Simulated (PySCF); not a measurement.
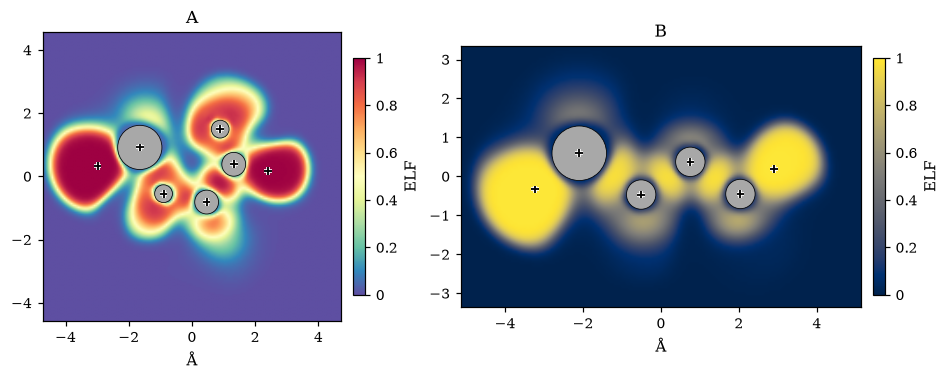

The ELF of 2 systems, each on a plane through atoms (crosses mark nuclei in the plane; grey discs cover the cores).

The calculation used PBE0/def2-SVPD, SCF density, gas phase (PySCF 2.14.0).

System 1: C$_{3}$H$_{8}$ClFSi, the plane of atoms C2, C3 and Si4. Geometry: GFN2-xTB.

```xyz
14

F     1.0915   -1.0099   -0.8590
C    -0.0858   -0.7313   -0.1817
C    -0.0673    0.7085    0.2911
Si    1.3916    1.0782    1.4656
C    -1.2273   -1.0451   -1.1471
Cl   -2.7771   -1.0199   -0.2843
H    -0.1126   -1.4271    0.6664
H    -1.0169    0.9088    0.7862
H    -0.0169    1.3579   -0.5845
H     1.2904    2.4892    1.8399
H     2.6530    0.8085    0.7829
H     1.2513    0.2232    2.6467
H    -1.0993   -2.0399   -1.5759
H    -1.2753   -0.3016   -1.9434
```

System 2: C$_{3}$H$_{7}$NO$_{2}$Si$_{2}$, the plane of atoms C5, C3 and O7. Geometry: GFN2-xTB.

```json
{"atom": "N", "x (Å)": "-1.4857", "y (Å)": "-2.5147", "z (Å)": "1.2497"}
{"atom": "C", "x (Å)": "-1.0001", "y (Å)": "-1.5638", "z (Å)": "0.8374"}
{"atom": "C", "x (Å)": "-0.4097", "y (Å)": "-0.3718", "z (Å)": "0.3042"}
{"atom": "Si", "x (Å)": "-1.6879", "y (Å)": "0.4107", "z (Å)": "-0.9609"}
{"atom": "C", "x (Å)": "-0.1481", "y (Å)": "0.6237", "z (Å)": "1.3547"}
{"atom": "O", "x (Å)": "0.8476", "y (Å)": "1.3009", "z (Å)": "1.3798"}
{"atom": "O", "x (Å)": "0.6691", "y (Å)": "-0.6287", "z (Å)": "-0.5324"}
{"atom": "Si", "x (Å)": "2.1815", "y (Å)": "0.0150", "z (Å)": "-0.4675"}
{"atom": "H", "x (Å)": "-1.8404", "y (Å)": "-0.6258", "z (Å)": "-1.9717"}
{"atom": "H", "x (Å)": "-2.9267", "y (Å)": "0.7017", "z (Å)": "-0.2384"}
{"atom": "H", "x (Å)": "-1.0223", "y (Å)": "1.6112", "z (Å)": "-1.4485"}
{"atom": "H", "x (Å)": "-0.9544", "y (Å)": "0.7275", "z (Å)": "2.0994"}
{"atom": "H", "x (Å)": "2.6955", "y (Å)": "-0.8430", "z (Å)": "-1.5347"}
{"atom": "H", "x (Å)": "2.2021", "y (Å)": "1.4148", "z (Å)": "-0.8797"}
{"atom": "H", "x (Å)": "2.8749", "y (Å)": "-0.2497", "z (Å)": "0.7866"}
```

> Match each panel to its system.

Panel A is system 2, C$_{3}$H$_{7}$NO$_{2}$Si$_{2}$: the plane holds C, O, Si and H. C–O (1.20 Å): the ELF peaks at about 0.85 between the atoms (a short, multiple covalent bond). Panel B is system 1, C$_{3}$H$_{8}$ClFSi: the plane holds C, Si and H. C–C (1.52 Å): the ELF peaks at about 0.95 between the atoms (a covalent bond).

Time and hardware: of two timed runs behind this (TDDFT PBE0/def2-SVPD; inputs of 14 to 15 atoms), the shorter needed 64 s of wall time and the longer 99 s, on one thread of Arm Neoverse N1. The hosts were shared with other jobs.
